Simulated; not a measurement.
AlNH₆O₃: several calculations on one system

### Relaxation

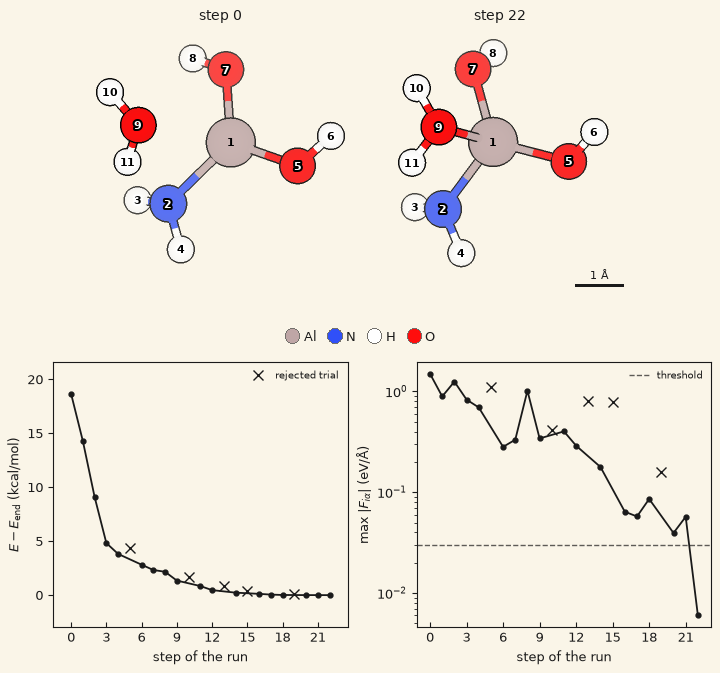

First and last geometry of a relaxation of AlNH6O3, with the history of the run. The picture is a ball-and-stick view, seen at a tilt.

The run was meant to prepare an end point of a later path (reaction) calculation, from a guessed geometry; whether the relaxed structure still is that end point isn't judged here.

Computed with RKS CAM-B3LYP-D4/6-31G* in the program. Settings: no spin polarisation; force threshold 0.03 eV/Å; at most 50 steps.

What do the curves and the structures tell?

Answer. It converged. Over 17 accepted moves (22 points after the start) the energy falls by 18.7 kcal/mol. The largest force component goes from 1.5 to 0.006 eV/Å. The line search rejected the trial steps at points 5, 10, 13, 15, 19 of the run, counted from 0. The largest move after the best rigid fit is that of O7, 0.73 Å. By element the largest moves are O 0.73 Å, H 0.66 Å, Al 0.42 Å, N 0.16 Å. Some distances before and after: Al1–O9 2.965 → 1.982 Å, Al1–H11 2.759 → 2.189 Å, Al1–N2 1.873 → 1.825 Å, Al1–O7 1.705 → 1.732 Å. New bonds form, among them: Al1–O9 (2.96 → 1.98 Å). Among the angles between lasting bonds that change: N2–Al1–O7 121.8° → 117.7°, H10–O9–H11 104.4° → 107.6°, N2–Al1–O5 116.8° → 114.6°. Among other motions, groups turn about Al1–O7 by about 100°, Al1–O5 by about 25°. The run took 35 s on 4 threads of Arm Neoverse V2, with other jobs on the host, peak memory 0.22 GiB.

Limits of the set-up: the start holds two separate molecules, 2.3 Å apart at their closest, whose relative position is a soft coordinate.

### Relaxation

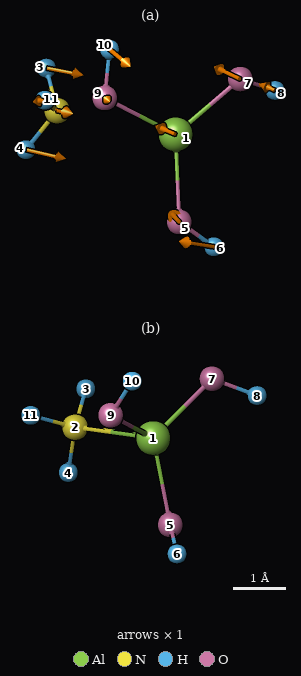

The structure of AlNH6O3 before (top) and after (bottom) a relaxation, at one scale. The orange arrows give the displacements, at their true length.

The picture is a ball-and-stick view, seen at a tilt.

The run was meant to prepare an end point of a later path (reaction) calculation, from a guessed geometry; whether the relaxed structure still is that end point isn't judged here.

Level of theory: RKS CAM-B3LYP-D4/6-31G* in the program.

Input
```yaml
crystal:
  periodic: [false, false, false]
  atoms:
    - { symbol: Al, position_ang: [-0.146246, 0.479961, -0.45596] }
    - { symbol: "N", position_ang: [-0.019338, 0.097633, 2.61768] }
    - { symbol: H, position_ang: [-0.780916, -0.019691, 3.279016] }
    - { symbol: H, position_ang: [0.854275, -0.068108, 3.107022] }
    - { symbol: O, position_ang: [1.407659, -0.068747, -0.863204] }
    - { symbol: H, position_ang: [1.572186, -0.946559, -1.218979] }
    - { symbol: O, position_ang: [-1.618679, -0.212215, -0.961391] }
    - { symbol: H, position_ang: [-1.713466, -1.145095, -1.175957] }
    - { symbol: O, position_ang: [-0.243136, 2.049041, 0.314947] }
    - { symbol: H, position_ang: [-1.130329, 2.428879, 0.33725] }
    - { symbol: H, position_ang: [-0.01801, 1.082802, 2.293078] }
basis:
  gaussian: { orbitals: "6-31G*" }
hamiltonian:
  xc: cam_b3lyp
  dispersion: d4
relax:
  f_tol: 0.03
  max_steps: 50
```

Run as
```bash
dft run input.yaml --threads 4 --pin off --max-ram 5120MiB --backend cpu --events-out ev --progress --plain --runs-dir out
```

Q: What changed between the two?

A: H6 moves most after the best rigid fit: 0.96 Å. Largest moves by element: H 0.96 Å, O 0.85 Å, Al 0.63 Å, N 0.47 Å. Near-neighbour distances that change, for instance: Al1–N2 3.100 → 2.015 Å, Al1–O5 1.698 → 1.731 Å, Al1–O9 1.751 → 1.730 Å, N2–H11 1.037 → 1.018 Å. New bonds form, among them: Al1–N2 (3.10 → 2.01 Å). Among the angles between lasting bonds that change: O5–Al1–O7 126.1° → 117.6°, Al1–O7–H8 123.0° → 117.4°, Al1–O5–H6 122.7° → 118.0°. Among other motions, groups turn about Al1–O5 by about 145°, Al1–O7 by about 55°, Al1–O9 by about 30°. The energy falls by 27.0 kcal/mol in 14 accepted moves (16 points after the start). The largest force component goes from 0.98 to 0.012 eV/Å. The line search rejected the trial steps at points 12, 15 of the run, counted from 0. The forces were under the threshold at step 11 (counted from 0), but the run went on from there. Cost: 26 s on 4 threads of Arm Neoverse V2 (shared host), peak memory 0.22 GiB.

Limits of the set-up: the start holds two separate molecules, 2.2 Å apart at their closest, whose relative position is a soft coordinate.

### Path

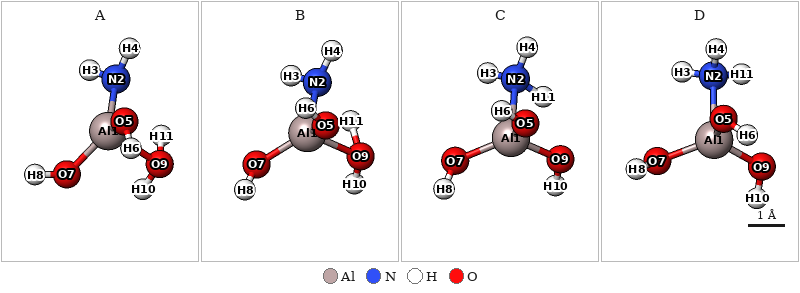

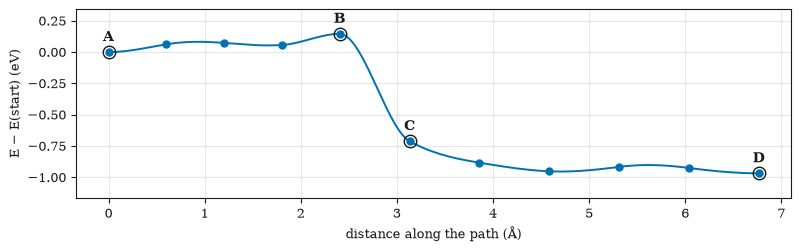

A search for the minimum-energy path of AlNH₆O₃ by the nudged elastic band. Images are numbered from 0 (start) to 10 (end). Frames A to D are images 0, 4, 5, 10. The picture is a ball-and-stick view, seen from a free direction.

Computed with RKS CAM-B3LYP-D4/6-31G* in the program. Set-up: 9 movable images; climbing image; force threshold 0.05 eV/Å; iteration limit 60; starting path through a guess of the saddle point.

Q: Read off the barrier and say what moves.

A: The energy climbs by 0.15 eV to image 4 and then falls by 1.11 eV, so the end point sits at −0.97 eV. The profile has 3 maxima (images 2, 4, 8) with a dip at image 7 (−0.95 eV), so the process runs in steps. The path has more than one stage, and so few images may leave a stage unresolved. Breaking: O9–H11 (0.99 → 1.14 at the top → 2.75 Å). Forming: N2–H11 (2.08 → 1.45 at the top → 1.02 Å). The band converged in 30 iterations. The largest component of the band force went from 35 to 0.043 eV/Å. The climbing image converged on the top of the path. Its vibrational analysis gives one imaginary mode (818i cm⁻¹), as a transition state must have.

Cost: 5.9 min on 4 threads of Arm Neoverse V2, with other jobs on the host, peak memory 0.22 GiB.
